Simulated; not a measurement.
C₂H₁₀N₂SSi: several calculations on one system

### Relaxation

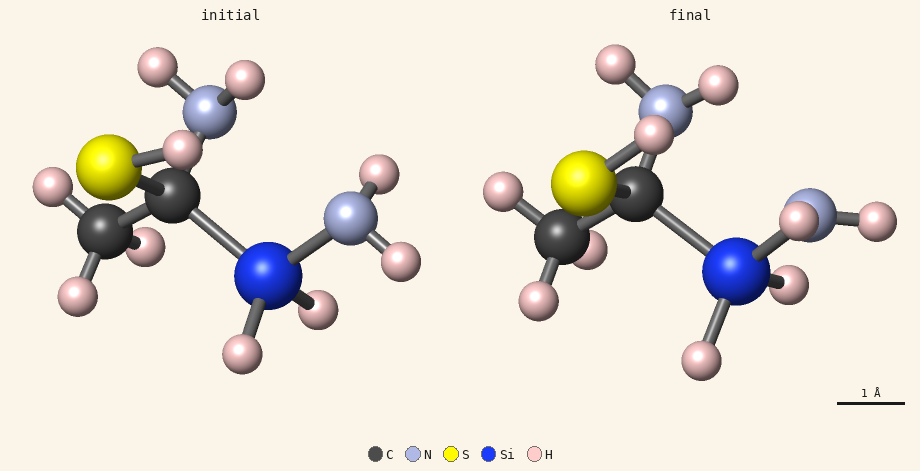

The structure of C₂H₁₀N₂SSi before (left) and after (right) a relaxation, at one scale.

The picture is a ball-and-stick view, seen at a tilt.

The run was meant to prepare an end point of a later path (torsion) calculation, from a guessed geometry; whether the relaxed structure still is that end point isn't judged here.

Computed with RKS PBE/def2-SVP.

Input file:
```yaml
crystal:
  periodic: [false, false, false]
  atoms:
    - { symbol: C, position_ang: [-0.3353, -1.9183, -0.6536] }
    - { symbol: C, position_ang: [0.2587, -0.5993, -0.1189] }
    - { symbol: "N", position_ang: [0.4972, -0.7527, 1.3071] }
    - { symbol: S, position_ang: [1.9559, -0.3303, -0.9394] }
    - { symbol: Si, position_ang: [-0.7943, 0.9806, -0.431] }
    - { symbol: "N", position_ang: [-0.1849, 2.3057, 0.5245] }
    - { symbol: H, position_ang: [0.2734, -2.7535, -0.4937] }
    - { symbol: H, position_ang: [-0.5407, -1.787, -1.7495] }
    - { symbol: H, position_ang: [-1.3437, -2.0529, -0.1367] }
    - { symbol: H, position_ang: [1.0874, 0.0501, 1.646] }
    - { symbol: H, position_ang: [1.1422, -1.555, 1.4536] }
    - { symbol: H, position_ang: [2.1305, 0.8992, -0.4339] }
    - { symbol: H, position_ang: [-0.8386, 1.4611, -1.8404] }
    - { symbol: H, position_ang: [-2.2177, 0.8246, 0.0652] }
    - { symbol: H, position_ang: [-0.3756, 2.0558, 1.5066] }
    - { symbol: H, position_ang: [-0.7373, 3.1491, 0.3384] }
basis:
  gaussian: { orbitals: def2-SVP }
hamiltonian:
  xc: pbe
relax:
  f_tol: 0.015
  max_steps: 40
```

Command:
```bash
dft run input.yaml --threads 2 --pin off --max-ram 3072MiB --backend cpu --events-out ev --progress --plain --runs-dir out
```

> What changed between the two?

Over 17 accepted moves (19 points after the start) the energy falls by 0.508 eV. Largest force component: 2.9 eV/Å at the start, 0.011 eV/Å at the end. The line search rejected the trial steps at points 13, 15 of the run, counted from 0. The largest move after the best rigid fit is that of H16, 1.30 Å. By element the largest moves are H 1.30 Å, S 0.35 Å, Si 0.28 Å, C 0.16 Å, N 0.14 Å. Near-neighbour distances that change, for instance: C1–H7 1.046 → 1.112 Å, C2–S4 1.904 → 1.945 Å, C1–H9 1.141 → 1.109 Å, C2–N3 1.454 → 1.428 Å. Among the angles between lasting bonds that change: Si5–N6–H15 105.8° → 116.6°, N6–Si5–H13 106.5° → 116.2°, Si5–N6–H16 109.7° → 117.9°. Among other motions, groups turn about Si5–N6 by about 80°.

### Relaxation

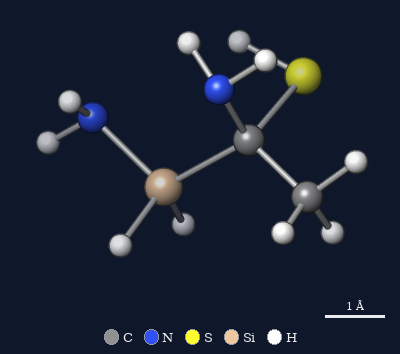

This is the input geometry for a relaxation of C$_{2}$H$_{10}$N$_{2}$SSi. The picture is a ball-and-stick view, seen at a tilt.

The run was meant to prepare an end point of a later path (torsion) calculation, from a guessed geometry; whether the relaxed structure still is that end point isn't judged here.

Theory: RKS PBE/def2-SVP.

The input:
```yaml
crystal:
  periodic: [false, false, false]
  atoms:
    - { symbol: C, position_ang: [-0.3353, -1.9183, -0.6536] }
    - { symbol: C, position_ang: [0.2587, -0.5993, -0.1189] }
    - { symbol: "N", position_ang: [1.50461, -0.34285, -0.82306] }
    - { symbol: S, position_ang: [-0.93217, 0.81827, -0.56433] }
    - { symbol: Si, position_ang: [0.56348, -0.52699, 1.77957] }
    - { symbol: "N", position_ang: [1.55035, 0.85469, 2.17617] }
    - { symbol: H, position_ang: [0.2734, -2.7535, -0.4937] }
    - { symbol: H, position_ang: [-0.5407, -1.787, -1.7495] }
    - { symbol: H, position_ang: [-1.3437, -2.0529, -0.1367] }
    - { symbol: H, position_ang: [1.81535, 0.64309, -0.62548] }
    - { symbol: H, position_ang: [1.30795, -0.29331, -1.84288] }
    - { symbol: H, position_ang: [-0.26662, 1.74742, 0.13667] }
    - { symbol: H, position_ang: [-0.65729, -0.43199, 2.62807] }
    - { symbol: H, position_ang: [1.39512, -1.69565, 2.26867] }
    - { symbol: H, position_ang: [2.47895, 0.6632, 1.77074] }
    - { symbol: H, position_ang: [1.69201, 0.89885, 3.1906] }
basis:
  gaussian: { orbitals: def2-SVP }
hamiltonian:
  xc: pbe
relax:
  f_tol: 0.015
  max_steps: 40
output:
  orbitals: {}
```

Run as
```bash
dft run input.yaml --threads 2 --pin off --max-ram 3072MiB --backend cpu --events-out ev --progress --plain --runs-dir out
```

**Predict the outcome.**

The atom that moves furthest after the best rigid fit is H16 (1.29 Å). By element the largest moves are H 1.29 Å, S 0.35 Å, Si 0.28 Å, C 0.20 Å, N 0.14 Å. Among the contacts that change: C1–H7 1.046 → 1.109 Å, C2–S4 1.904 → 1.943 Å, C1–H9 1.141 → 1.109 Å, C2–N3 1.454 → 1.428 Å. Bond angles that change, for instance: Si5–N6–H15 105.8° → 116.5°, N6–Si5–H13 106.5° → 116.2°, Si5–N6–H16 109.7° → 117.7°. Among other motions, groups turn about Si5–N6 by about 80°. The energy falls by 0.509 eV in 17 accepted moves (19 points after the start). The largest force component goes from 2.8 to 0.0077 eV/Å. The line search rejected the trial steps at points 7, 10 of the run, counted from 0.

Final geometry:

```xyz
16

C    -0.4997   -1.8142   -0.6099
C     0.3176   -0.6121   -0.1391
N     1.5028   -0.4479   -0.9187
S    -0.9174    0.8865   -0.2163
Si    0.7753   -0.6951    1.7186
N     1.5843    0.8144    2.1180
H     0.1158   -2.7342   -0.5377
H    -0.8083   -1.6917   -1.6711
H    -1.4185   -1.9494   -0.0045
H     2.0833    0.3205   -0.5581
H     1.2925   -0.2585   -1.9087
H     0.0456    1.8134    0.0523
H    -0.4793   -1.0039    2.4961
H     1.7990   -1.7719    1.9830
H     2.3729    0.7520    2.7680
H     0.9982    1.6156    2.3707
```

After the run, drawn alike:

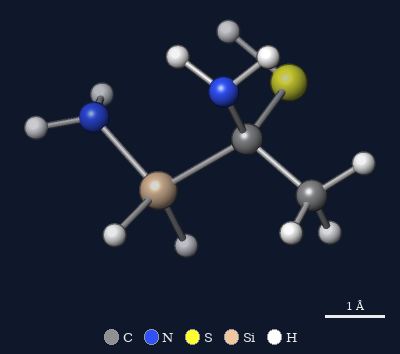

### Path

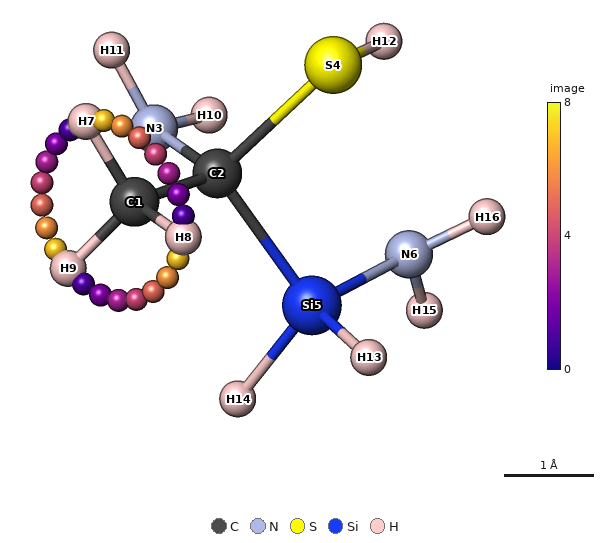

A nudged-elastic-band calculation for C₂H₁₀N₂SSi. Images are numbered from 0 (start) to 8 (end). The start is drawn whole; smaller spheres mark the moving atoms (H) in the later images, joined by lines and coloured by the number of the image. Style: ball-and-stick. Shown from a free direction.

Level of theory: RKS PBE/def2-SVP. Settings: 7 movable images; climbing image; force threshold 0.03 eV/Å; iteration limit 60; starting path by image-dependent pair potential.

**What moves, how far, and at what cost in energy?**

The motion is a rotation about the C1–C2 bond by about 120°. No bond forms or breaks between the ends. Among the angles between lasting bonds that change up to the highest image: C2–C1–H9 109.7° → 112.3°. The two ends have the same energy, and the highest point, image 4, lies 0.160 eV above the start. The band converged in 6 iterations. The largest component of the band force went from 0.88 to 0.027 eV/Å. The climbing image converged on the top of the path. Its vibrational analysis gives one imaginary mode (252i cm⁻¹), as a transition state must have.

The run took 2.3 min on 2 threads of AMD EPYC 7B13 (Zen 3) (shared host), peak memory 0.22 GiB.
